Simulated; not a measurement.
# Run report: CH$_{6}$B$_{2}$O (charge +1), geometry relaxation

The run: geometry relaxation of CH$_{6}$B$_{2}$O, charge +1, multiplicity 2. Method and program: wB97X-V/def2-SVP, UKS.

The geometry comes from this level: PBE0-D4/def2-TZVP. Figures and captions count atoms from 1; the log counts them from 0 in places.

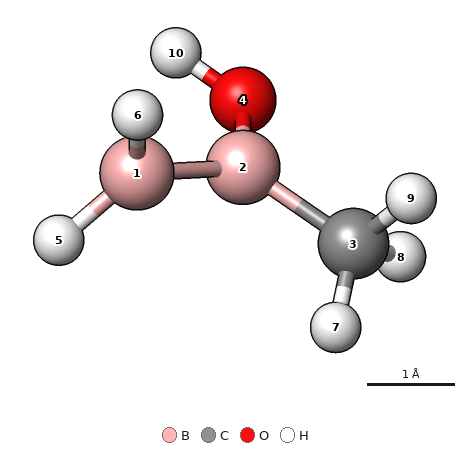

The structure as given in the input (ball-and-stick view, seen at a tilt; atoms are numbered from 1 in the order of the input). Bond lengths as drawn: B–B 1.68 Å, B–C 1.58 Å, B–H 1.20 Å, B–O 1.37 Å, C–H 1.09 to 1.10 Å and H–O 0.96 Å.

## Input
```yaml
crystal:
  periodic: [false, false, false]
  atoms:
    - {symbol: B, position_ang: [-1.157400, 0.826800, -0.622100]}
    - {symbol: B, position_ang: [0.289400, 0.045900, -0.271000]}
    - {symbol: C, position_ang: [0.377300, -0.834700, 1.032200]}
    - {symbol: O, position_ang: [1.432600, 0.117800, -1.017900]}
    - {symbol: H, position_ang: [-2.010400, 0.312100, -1.292200]}
    - {symbol: H, position_ang: [-1.440400, 1.898900, -0.162200]}
    - {symbol: H, position_ang: [-0.546500, -1.371000, 1.265900]}
    - {symbol: H, position_ang: [1.200400, -1.552500, 0.975700]}
    - {symbol: H, position_ang: [0.572700, -0.174500, 1.886700]}
    - {symbol: H, position_ang: [1.365300, 0.679800, -1.792300]}
basis:
  gaussian:
    orbitals: def2-SVP
hamiltonian:
  xc: {name: wB97X-V}
total_charge: 1
relax: {}
magnetization:
  spin_polarized: true
  initial_magnetization: 1
```

Machine: 1 thread of Arm Neoverse V2, 24 GiB of memory available, shared host.

Run as:
```bash
dft run input.yaml --threads 1 --pin off --max-ram 3480MiB --events-out events.jsonl --progress --plain --runs-dir runs
```

## What the program printed
```
The last accepted step is kept in runs//last_step.txt (removed where the run ends without a failure and the disk answers)
Functional definition: wB97X-V
  name "wB97X-V"
  parameter omega = 0.3/bohr
  parameter cx = 0.167
  parameter cx1 = 0.603
  parameter cx2 = 1.194
  parameter css0 = 0.556
  parameter css1 = -0.257
  parameter cos0 = 1.219
  parameter cos1 = -1.850
  parameter b = 6.0
  parameter c = 0.01
  exchange = spin_sum(e_x_unif_sr(omega)*poly(b97_u_x, 1 - cx, cx1, cx2)) + cx*exact_x_sr(omega) + exact_x_lr(omega)
  correlation = spin_sum(e_c_pw_same_spin*poly(b97_u_same, css0, css1))
      + integral(e_c_pw_opposite_spin*poly(b97_u_opposite, cos0, cos1)) + vv10(b, c)
960 factors; integrals over basis functions are off by at most 2.9e-4 eV
294 factors; integrals over basis functions are off by at most 4.7e-7 eV
mean field evaluation 1: about -4511.2282 eV, gradient 4.7e1 eV
mean field evaluation 2: about -4506.0130 eV, gradient 6.1e1 eV
mean field evaluation 4: about -4519.9574 eV, gradient 2.1e0 eV
mean field evaluation 8: about -4520.0228 eV, gradient 1.3e-1 eV
mean field evaluation 16: about -4520.0235 eV, gradient 4.4e-4 eV
mean field -4520.02350938 eV, -166.1078001878 hartree, gradient 6.3e-5 eV, S^2 0.755267; 0 other end points of the search recorded, 0 dependent functions left out
the calculation of the forces begins
reference -4520.02350777 eV, -166.1078001286 hartree; 15, 14 occupied and 71, 72 virtual orbitals, 960 factors
relax step   1: F+E_penalty+E_count = -4520.02350938 eV  Δ(F+E_penalty+E_count) = +0.000e0 eV  max|allowed force component| = 5.683e0 eV/Å  Δτ_max = 0.0000 Å  (36 SCF iters, accepted)
these checks for a lower state are left out or cut short: starts, cluster_reference, orbital_swaps, neighbouring_geometries, increment
960 factors; integrals over basis functions are off by at most 4.0e-4 eV
294 factors; integrals over basis functions are off by at most 4.8e-7 eV
mean field -4520.71522195 eV, -166.1332201559 hartree, gradient 2.7e-5 eV, S^2 0.754720; 0 other end points of the search recorded, 0 dependent functions left out
[... from here on the field's lines of each further geometry are left out, up to the last ...]
relax step   2: F+E_penalty+E_count = -4520.71522195 eV  Δ(F+E_penalty+E_count) = -6.917e-1 eV  max|allowed force component| = 2.634e0 eV/Å  Δτ_max = 0.1783 Å  (35 SCF iters, accepted)
relax step   3: F+E_penalty+E_count = -4520.88253666 eV  Δ(F+E_penalty+E_count) = -1.673e-1 eV  max|allowed force component| = 5.563e-1 eV/Å  Δτ_max = 0.1982 Å  (37 SCF iters, accepted)
relax step   4: F+E_penalty+E_count = -4520.95176343 eV  Δ(F+E_penalty+E_count) = -6.923e-2 eV  max|allowed force component| = 3.900e-1 eV/Å  Δτ_max = 0.1204 Å  (37 SCF iters, accepted)
relax step   5: F+E_penalty+E_count = -4521.03322007 eV  Δ(F+E_penalty+E_count) = -8.146e-2 eV  max|allowed force component| = 3.236e-1 eV/Å  Δτ_max = 0.1946 Å  (36 SCF iters, accepted)
relax step   6: F+E_penalty+E_count = -4521.11553939 eV  Δ(F+E_penalty+E_count) = -8.232e-2 eV  max|allowed force component| = 6.933e-1 eV/Å  Δτ_max = 0.1975 Å  (34 SCF iters, accepted)
relax step   7: F+E_penalty+E_count = -4521.16406402 eV  Δ(F+E_penalty+E_count) = -4.852e-2 eV  max|allowed force component| = 1.267e0 eV/Å  Δτ_max = 0.1944 Å  (34 SCF iters, accepted)
relax step   8: F+E_penalty+E_count = -4521.19104458 eV  Δ(F+E_penalty+E_count) = -2.698e-2 eV  max|allowed force component| = 5.404e-1 eV/Å  Δτ_max = 0.0820 Å  (35 SCF iters, accepted)
relax step   9: F+E_penalty+E_count = -4521.18112897 eV  Δ(F+E_penalty+E_count) = +9.916e-3 eV  max|allowed force component| = 7.587e-1 eV/Å  Δτ_max = 0.0910 Å  (34 SCF iters, rejected (line search))
relax step  10: F+E_penalty+E_count = -4521.21227833 eV  Δ(F+E_penalty+E_count) = -2.123e-2 eV  max|allowed force component| = 1.474e-1 eV/Å  Δτ_max = 0.0442 Å  (34 SCF iters, accepted)
relax step  11: F+E_penalty+E_count = -4521.19350193 eV  Δ(F+E_penalty+E_count) = +1.878e-2 eV  max|allowed force component| = 2.367e-1 eV/Å  Δτ_max = 0.0932 Å  (34 SCF iters, rejected (line search))
relax step  12: F+E_penalty+E_count = -4521.21500966 eV  Δ(F+E_penalty+E_count) = -2.731e-3 eV  max|allowed force component| = 7.316e-2 eV/Å  Δτ_max = 0.0239 Å  (37 SCF iters, accepted)
relax step  13: F+E_penalty+E_count = -4521.21515565 eV  Δ(F+E_penalty+E_count) = -1.460e-4 eV  max|allowed force component| = 6.361e-2 eV/Å  Δτ_max = 0.0153 Å  (37 SCF iters, accepted)
the calculation of the forces begins
reference -4521.21532536 eV, -166.1515986173 hartree; 15, 14 occupied and 71, 72 virtual orbitals, 960 factors
relax step  14: F+E_penalty+E_count = -4521.21532689 eV  Δ(F+E_penalty+E_count) = -1.712e-4 eV  max|allowed force component| = 8.523e-3 eV/Å  Δτ_max = 0.0052 Å  (31 SCF iters, accepted)
960 factors; integrals over basis functions are off by at most 9.0e-4 eV
294 factors; integrals over basis functions are off by at most 5.0e-7 eV
mean field evaluation 128: about -4521.2153 eV, gradient 1.2e-4 eV
```

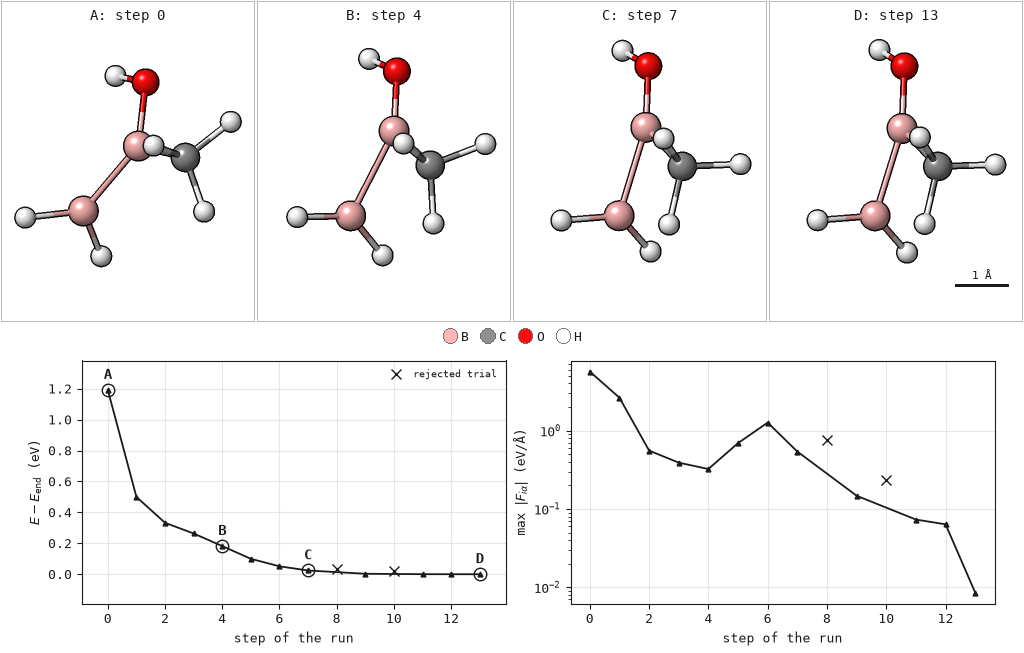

Frames of the relaxation (ball-and-stick view, seen at a tilt) above the curves, on which the letters mark them (the first geometry is step 0 here and step 1 in the log).

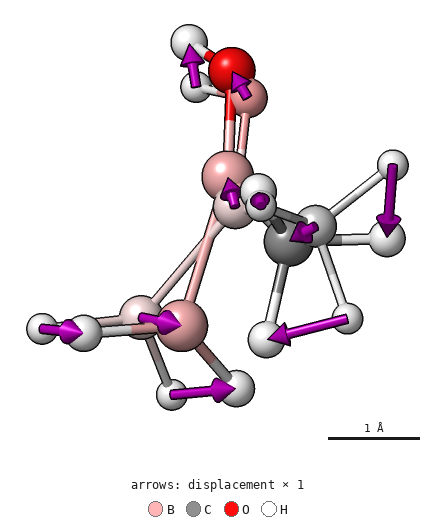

Start (faint) and end (solid) with the displacements as pink arrows, at true length (ball-and-stick view, seen at a tilt). The two geometries are laid on each other by the best rigid fit. Over 13 geometry steps the energy falls by 1.192 eV. The largest force component goes from 5.7 to 0.0085 eV/Å. The line search rejected the trial steps at points 8, 10 (counted from 0) and went back. The largest move after the best rigid fit is that of H7, 0.94 Å. Largest moves by element: H 0.94 Å, B 0.61 Å, C 0.40 Å, O 0.36 Å. Distances before and after: B2–O4 1.367 → 1.286 Å, B1–B2 1.681 → 1.736 Å, C3–H7 1.093 → 1.135 Å, B2–C3 1.575 → 1.605 Å. Among the angles that change: B1–B2–C3 118.7° → 69.2°, B1–B2–O4 125.5° → 155.7°, C3–B2–O4 115.8° → 135.2°. (Atoms are counted from 1 in the order of the input.)

```
mean field -4521.21532689 eV, -166.1515986733 hartree, gradient 1.6e-5 eV, S^2 0.753116; 1 other end points of the search recorded, 0 dependent functions left out
the calculation of the forces begins
reference -4521.21532536 eV, -166.1515986173 hartree; 15, 14 occupied and 71, 72 virtual orbitals, 960 factors
Total energy: -4521.21532536 eV, -166.1515986173 hartree
Atom 0 at    -1.124063     0.368353    -0.202713 Å, force    -0.000539    -0.001416     0.002330 eV/Å
Atom 1 at     0.577773     0.185317    -0.493444 Å, force    -0.007129    -0.001789     0.005351 eV/Å
Atom 2 at     0.143078    -0.575257     0.851309 Å, force    -0.003442    -0.000227     0.002621 eV/Å
Atom 3 at     1.681922     0.352214    -1.130741 Å, force     0.008523     0.000986    -0.004943 eV/Å
Atom 4 at    -1.765001    -0.389217    -0.877110 Å, force    -0.000775     0.000051    -0.001300 eV/Å
Atom 5 at    -1.369249     1.437859     0.282684 Å, force    -0.000737     0.001533    -0.000205 eV/Å
Atom 6 at    -0.947983    -0.535414     1.161036 Å, force     0.002960     0.001071    -0.003208 eV/Å
Atom 7 at     0.372457    -1.642868     0.694404 Å, force     0.001256    -0.000360    -0.001829 eV/Å
Atom 8 at     0.706439    -0.101902     1.673283 Å, force     0.001183     0.001168    -0.000685 eV/Å
Atom 9 at     1.807626     0.849515    -1.955908 Å, force    -0.001299    -0.001018     0.001867 eV/Å
Dipole moment:    -0.078319     0.018878    -0.003025 e Å
```

## Trajectory as extended XYZ (Å, eV, eV/Å), 10 of the 14 frames kept, from step=1 to step=14
```
10
Properties=species:S:1:pos:R:3:forces:R:3 step=1 energy=-4520.02351
B    -1.1574    0.8268   -0.6221   -2.8981   1.0969  -0.0974
B     0.2894    0.0459   -0.2710    5.6832  -1.3110  -1.2453
C     0.3773   -0.8347    1.0322   -1.6172  -0.2864   1.6179
O     1.4326    0.1178   -1.0179   -3.2436   0.3668   1.2877
H    -2.0104    0.3121   -1.2922    0.4640  -0.6911  -0.2742
H    -1.4404    1.8989   -0.1622    0.7846   0.1945   0.3587
H    -0.5465   -1.3710    1.2659   -0.2426  -0.1425   0.0613
H     1.2004   -1.5525    0.9757    0.3989  -0.0735  -0.8223
H     0.5727   -0.1745    1.8867   -0.0184   0.4673   0.0390
H     1.3653    0.6798   -1.7923    0.6893   0.3790  -0.9254
10
Properties=species:S:1:pos:R:3:forces:R:3 step=2 energy=-4520.71522
B    -1.1980    0.7681   -0.5372   -1.1661   0.7209  -0.5512
B     0.3733    0.0286   -0.2868    2.6343  -0.6393  -0.4907
C     0.3083   -0.8239    1.0658   -0.5494   0.3661   0.0966
O     1.4361    0.1796   -1.0836   -1.8566   0.1847   0.7564
H    -1.9183    0.1607   -1.3118    0.3155  -0.0593   0.4177
H    -1.3057    1.8917   -0.0794    0.1646  -0.4504   0.1339
H    -0.6432   -1.3261    1.2959    0.0268  -0.0454  -0.0447
H     1.1213   -1.5594    0.9133   -0.0061  -0.0092  -0.1248
H     0.5484   -0.1261    1.8897    0.0590  -0.0113  -0.0790
H     1.3608    0.7555   -1.8631    0.3780  -0.0568  -0.1144
10
Properties=species:S:1:pos:R:3:forces:R:3 step=4 energy=-4520.95176
B    -1.1989    0.6855   -0.4726   -0.0784  -0.0431   0.0623
B     0.5135    0.0695   -0.3512   -0.1722  -0.1001   0.0491
C     0.2239   -0.7268    1.0023    0.2698   0.2272  -0.3900
O     1.5400    0.2141   -1.1308   -0.1896   0.1917  -0.0145
H    -1.9043   -0.0569   -1.1215    0.1819   0.1819   0.1890
H    -1.3204    1.7300    0.1312   -0.0023  -0.2842  -0.1115
H    -0.7976   -1.0971    1.1936    0.0451   0.0393  -0.0133
H     0.9206   -1.5834    0.8452   -0.2144   0.0508   0.1610
H     0.5644   -0.0714    1.8262   -0.0062  -0.1228  -0.0291
H     1.5417    0.7852   -1.9197    0.1662  -0.1408   0.0970
10
Properties=species:S:1:pos:R:3:forces:R:3 step=5 energy=-4521.03322
B    -1.1882    0.6003   -0.3971    0.2998  -0.1987   0.1797
B     0.5541    0.1039   -0.4016   -0.1106   0.0989  -0.1600
C     0.1888   -0.6583    0.9411    0.2833  -0.2406  -0.0765
O     1.6041    0.2508   -1.1428   -0.1587   0.0642   0.0892
H    -1.8772   -0.1559   -1.0130   -0.0531  -0.0665  -0.0952
H    -1.3400    1.6074    0.2320   -0.0221   0.0372   0.0411
H    -0.8696   -0.9269    1.1326    0.0335   0.0877   0.0236
H     0.7733   -1.6081    0.8216   -0.3236   0.2864   0.0202
H     0.5869   -0.0564    1.7785   -0.0343  -0.0175  -0.0534
H     1.6511    0.7919   -1.9485    0.0859  -0.0510   0.0312
10
Properties=species:S:1:pos:R:3:forces:R:3 step=7 energy=-4521.16406
B    -1.1302    0.3778   -0.2040    0.1909   0.0818   0.1223
B     0.6004    0.1758   -0.4761   -0.3803   0.2623  -0.3953
C     0.1314   -0.5480    0.8411    0.4841  -1.2670   0.4454
O     1.6874    0.3277   -1.1429    0.1558   0.0475  -0.0638
H    -1.7697   -0.3699   -0.8900   -0.0124   0.0508  -0.0498
H    -1.3621    1.4089    0.3658   -0.0898   0.0587  -0.2105
H    -0.9792   -0.5600    1.1092    0.2622   0.0057   0.0302
H     0.4202   -1.6398    0.6967   -0.3120   0.9730   0.1738
H     0.6756   -0.0488    1.6738   -0.2592  -0.1648  -0.1477
H     1.8091    0.8248   -1.9708   -0.0394  -0.0480   0.0954
10
Properties=species:S:1:pos:R:3:forces:R:3 step=8 energy=-4521.19104
B    -1.1203    0.3721   -0.1935    0.2634   0.0763  -0.0940
B     0.6005    0.1922   -0.4966   -0.4648  -0.2662   0.4564
C     0.1448   -0.5852    0.8773    0.2935   0.0262  -0.5404
O     1.6833    0.3509   -1.1718   -0.0075  -0.0197   0.1219
H    -1.7483   -0.3708   -0.9005    0.0294   0.0003   0.0722
H    -1.3709    1.4448    0.2926    0.0209  -0.1186  -0.0005
H    -0.9638   -0.5468    1.1390    0.0713  -0.0150   0.0416
H     0.3844   -1.6639    0.7302   -0.1046   0.3820   0.0263
H     0.6814   -0.1060    1.7181   -0.0845  -0.0462  -0.1067
H     1.7919    0.8612   -1.9921   -0.0171  -0.0192   0.0232
10
Properties=species:S:1:pos:R:3:forces:R:3 step=10 energy=-4521.21228
B    -1.1225    0.3758   -0.1987    0.0264  -0.1039  -0.0661
B     0.5774    0.1884   -0.4796    0.0825   0.0323  -0.1083
C     0.1484   -0.5766    0.8577   -0.0628   0.0473   0.0113
O     1.6741    0.3556   -1.1288    0.0520   0.0110  -0.0727
H    -1.7534   -0.3680   -0.8935   -0.0221  -0.0774  -0.0124
H    -1.3766    1.4361    0.2840   -0.0188   0.1474   0.1155
H    -0.9478   -0.5482    1.1494   -0.0179  -0.0157   0.0502
H     0.3907   -1.6398    0.6953   -0.0130  -0.0336  -0.0011
H     0.6992   -0.1030    1.6877   -0.0084   0.0034   0.0071
H     1.7934    0.8282   -1.9707   -0.0180  -0.0107   0.0766
10
Properties=species:S:1:pos:R:3:forces:R:3 step=11 energy=-4521.19350 accepted=F
B    -1.1408    0.3736   -0.2146    0.1042  -0.1113   0.1942
B     0.5581    0.1779   -0.5335    0.1322   0.0214   0.1624
C     0.1284   -0.5654    0.8337   -0.0031  -0.0821   0.0888
O     1.6881    0.3337   -1.1348   -0.2125   0.0091   0.0764
H    -1.7726   -0.4349   -0.8436   -0.0798   0.2327  -0.0509
H    -1.3498    1.4372    0.3143   -0.1084  -0.0828  -0.2367
H    -0.9536   -0.5300    1.1763    0.1224   0.0382  -0.1295
H     0.3578   -1.6348    0.6895    0.0253  -0.0030  -0.0319
H     0.7102   -0.0849    1.6383    0.0348   0.0124  -0.0262
H     1.8572    0.8762   -1.9227   -0.0149  -0.0346  -0.0466
10
Properties=species:S:1:pos:R:3:forces:R:3 step=13 energy=-4521.21516
B    -1.1254    0.3659   -0.1997    0.0053   0.0167  -0.0200
B     0.5769    0.1857   -0.4942    0.0550   0.0223  -0.0536
C     0.1419   -0.5745    0.8496    0.0287  -0.0150   0.0133
O     1.6834    0.3537   -1.1303   -0.0636  -0.0159   0.0413
H    -1.7667   -0.3911   -0.8748    0.0005   0.0032   0.0055
H    -1.3692    1.4376    0.2828   -0.0003  -0.0110  -0.0017
H    -0.9477   -0.5346    1.1623   -0.0199   0.0045  -0.0001
H     0.3701   -1.6423    0.6929    0.0038  -0.0036  -0.0009
H     0.7069   -0.1012    1.6702    0.0030   0.0010   0.0074
H     1.8129    0.8495   -1.9559   -0.0126  -0.0022   0.0089
10
Properties=species:S:1:pos:R:3:forces:R:3 step=14 energy=-4521.21533
B    -1.1241    0.3684   -0.2027   -0.0005  -0.0014   0.0023
B     0.5778    0.1853   -0.4934   -0.0071  -0.0018   0.0054
C     0.1431   -0.5753    0.8513   -0.0034  -0.0002   0.0026
O     1.6819    0.3522   -1.1307    0.0085   0.0010  -0.0049
H    -1.7650   -0.3892   -0.8771   -0.0008   0.0001  -0.0013
H    -1.3692    1.4379    0.2827   -0.0007   0.0015  -0.0002
H    -0.9480   -0.5354    1.1610    0.0030   0.0011  -0.0032
H     0.3725   -1.6429    0.6944    0.0013  -0.0004  -0.0018
H     0.7064   -0.1019    1.6733    0.0012   0.0012  -0.0007
H     1.8076    0.8495   -1.9559   -0.0013  -0.0010   0.0019
```

## Summary

| quantity | value |
| --- | --- |
| outcome | converged |
| total energy | −166.151599 hartree |
| basis functions | 86 |
| largest force | 0.010 eV/Å |
| ⟨S²⟩ | 0.753 |
| SCF solution under orbital rotations | stable |
| wall time | 3.5 min |
| peak memory | 0.32 GiB |
